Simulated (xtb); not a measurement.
## Run report: C$_{2}$H$_{2}$Cl$_{2}$Sn, energy and gradient calculation

C$_{2}$H$_{2}$Cl$_{2}$Sn, SMILES C#[C][SnH]([Cl])[Cl], computed with GFN-FF (xtb 6.7.1).

The geometry comes from this level: PBE0-D4/def2-TZVP.

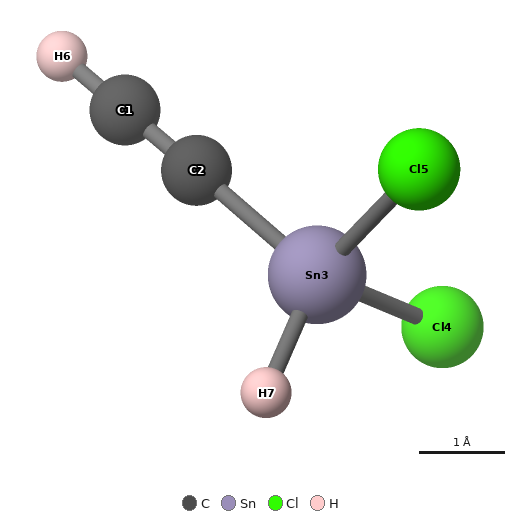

*The input geometry (ball-and-stick view, seen at a tilt; atoms are numbered from 1 in the order of the input). Sticks mark near contacts.*

Bond lengths as drawn: Cl–Sn 2.31 Å, C–C 1.20 Å, C–H 1.07 Å, C–Sn 2.06 Å and H–Sn 1.69 Å.

Input file (coord)
```
$coord angs
    -1.6680000     1.3497000     0.3865000  C
    -0.7449000     0.5924000     0.2245000  C
     0.8338000    -0.7045000    -0.0253000  Sn
     0.1639000    -2.3659000    -1.4820000  Cl
     2.5402000     0.4484000    -1.0695000  Cl
    -2.4853000     2.0209000     0.5253000  H
     1.4216000    -1.4090000     1.3949000  H
$end
```

Hardware: 1 thread of AMD EPYC (Zen 5), 64 GiB of memory available, shared host.

Launch command:
```bash
xtb coord --uhf 0 --grad --gfnff --parallel 1 | tee run.log
```

The program's output
```
* xtb version 6.7.1
   ID    Z sym.   atoms
    1    6 C      1, 2
    2   50 Sn     3
    3   17 Cl     4, 5
    4    1 H      6, 7

           -------------------------------------------------
          |                Calculation Setup                |
           -------------------------------------------------

          program call               : xtb coord --uhf 0 --grad --gfnff --parallel 1
          coordinate file            : coord
          omp threads                :                     1

          ==================== Thresholds ====================
          CN  :   150.00000
          rep :   500.00000
          disp:  2500.00000
          HB1 :   250.00000
          HB2 :   450.00000

          Pauling EN used:
          Z : 1  EN :  2.20
          Z : 6  EN :  2.55
          Z :17  EN :  3.16
          Z :50  EN :  1.96
          electric field strengths (au): 0.000

           -------------------------------------------------
          |           Force Field Initialization            |
           -------------------------------------------------

          distances ...
          ----------------------------------------
          generating topology and atomic info file ...
          pair mat ...
          computing topology distances matrix with Floyd-Warshall algo ...
          making topology EEQ charges ...
          #fragments for EEQ constrain: 1
          ----------------------------------------
          generating topology and atomic info file ...
          pair mat ...
          computing topology distances matrix with Floyd-Warshall algo ...
          making topology EEQ charges ...
          #fragments for EEQ constrain: 1
          rings ...
          # BATM   14
          # H in HB   2

  atom   neighbors  erfCN metchar sp-hybrid imet pi  qest     coordinates
    1  C       2    1.93   0.00         1    0    1  -0.033   -3.152063    2.550563    0.730379
    2  C       2    1.92   0.00         1    0    1  -0.035   -1.407657    1.119474    0.424244
    3  Sn      4    3.48   0.02         3    0    0   0.294    1.575654   -1.331312   -0.047810
    4  Cl      1    0.97   0.00         0    0    0  -0.154    0.309726   -4.470903   -2.800574
    5  Cl      1    0.97   0.00         0    0    0  -0.154    4.800282    0.847353   -2.021062
    6  H       1    0.98   0.00         0    0    0   0.070   -4.696536    3.818948    0.992673
    7  H       1    0.96   0.01         0    0    0   0.013    2.686435   -2.662624    2.635979

          #atoms :   7
          #bonds :   6
          #angl  :   8
          #tors  :   0
          #nmol  :   1
          #optfrag :   1
           -------------------------------------------------
          |                   G F N - F F                   |
          |          A general generic force-field          |
          |                  Version 1.0.3                  |
           -------------------------------------------------
          Number of HB bonds (bound hydrogen)     60
          Number of HB bonds (unbound hydrogen)   12
          Number of XB bonds                      0

 E+G (total)                   0 d,  0 h,  0 min,  0.000 sec
 distance/D3 list               ...        0 min,  0.000 sec (  1.196%)
 non bonded repulsion           ...        0 min,  0.000 sec ( 15.819%)
 dCN                            ...        0 min,  0.000 sec (  2.948%)
 EEQ energy and q               ...        0 min,  0.000 sec (  8.310%)
 D3                             ...        0 min,  0.000 sec ( 14.334%)
 EEQ gradient                   ...        0 min,  0.000 sec (  3.738%)
 bonds                          ...        0 min,  0.000 sec (  8.866%)
 bend and torsion               ...        0 min,  0.000 sec (  6.879%)
 bonded ATM                     ...        0 min,  0.000 sec (  6.185%)
 HB/XB (incl list setup)        ...        0 min,  0.000 sec ( 21.545%)

         :::::::::::::::::::::::::::::::::::::::::::::::::::::
         ::                     SUMMARY                     ::
         :::::::::::::::::::::::::::::::::::::::::::::::::::::
         :: total energy              -0.891349617029 Eh    ::
         :: gradient norm              0.023587293609 Eh/a0 ::
         ::.................................................::
         :: bond energy               -0.930602393902 Eh    ::
         :: angle energy               0.000884884255 Eh    ::
         :: torsion energy             0.000000000000 Eh    ::
         :: repulsion energy           0.070056578582 Eh    ::
         :: electrostat energy        -0.027801900231 Eh    ::
         :: dispersion energy         -0.004188009883 Eh    ::
         :: HB energy                 -0.000000000275 Eh    ::
         :: XB energy                  0.000000000000 Eh    ::
         :: bonded atm energy          0.000301224425 Eh    ::
         :: external energy            0.000000000000 Eh    ::
         :: add. restraining           0.000000000000 Eh    ::
         :: total charge              -0.000000000000 e     ::
         :::::::::::::::::::::::::::::::::::::::::::::::::::::

           -------------------------------------------------
          |                Property Printout                |
           -------------------------------------------------

molecular dipole:
                 x           y           z       tot (Debye)
 q only:       -0.513       0.307       0.859       2.660

           -------------------------------------------------
          | TOTAL ENERGY               -0.891349617029 Eh   |
          | GRADIENT NORM               0.023587293609 Eh/α |
           -------------------------------------------------
########################################################################
[WARNING] Runtime exception occurred
-1- gfnff_setup: Could not read topology file.
########################################################################

------------------------------------------------------------------------
------------------------------------------------------------------------
 total:
 *  cpu-time:     0 d,  0 h,  0 min,  0.002 sec
 * ratio c/w:     0.998 speedup
 SCF:
 *  cpu-time:     0 d,  0 h,  0 min,  0.000 sec
 * ratio c/w:     1.000 speedup
```

Standard error
```
normal termination of xtb
```

Key numbers

```json
{"quantity": "outcome", "value": "converged"}
{"quantity": "total energy", "value": "−0.891350 hartree"}
{"quantity": "dispersion energy", "value": "−0.004188 hartree"}
{"quantity": "largest force", "value": "0.667 eV/Å"}
{"quantity": "dipole moment", "value": "2.66 D"}
{"quantity": "peak memory", "value": "0.072 GiB"}
```
